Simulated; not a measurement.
# Layer-resolved density of states of CO/Pt(100)

The density of states of CO/Pt(100), projected onto the atoms of each layer (PBE, 6 × 6 k-points in the plane). Symbols along the top name the layers, the dashed line is the Fermi level. The brightest or darkest 1 % of values share one colour.

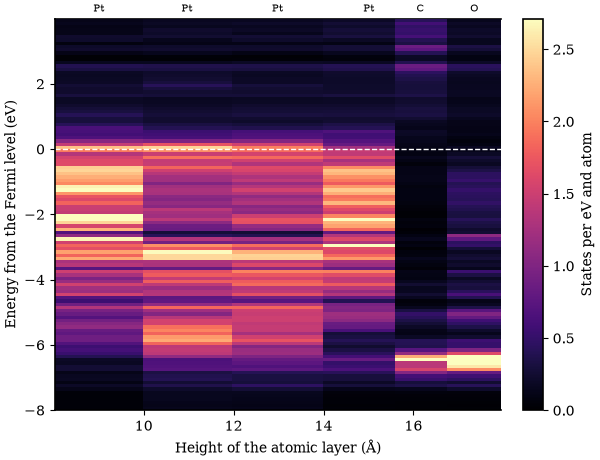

The filled O states in this window gather around −6.5 eV: 50 % of them lie within 0.75 eV of it. Within 1 eV of the Fermi level the Pt layer at 9.0 Å has the most states, 1.41 per eV and atom, and the C layer at 16.2 Å (one atom a cell, where full layers have four) the fewest, 0.13. There is one CO to 30.7 Å² of surface. CO sits on the upper face alone, in hollows; whether it would rather sit elsewhere isn't told here. The lower face is bare. Spin–orbit coupling is left out.

Unless a measurement is named, the values are calculated.

Cost of the run (relaxation of atoms and DOS, PBE, Pt16CO, 18 atoms, k-mesh 6×6×1, cutoff 420 eV): 5.5 min of wall time on 4 threads of Arm Neoverse V1, shared host.
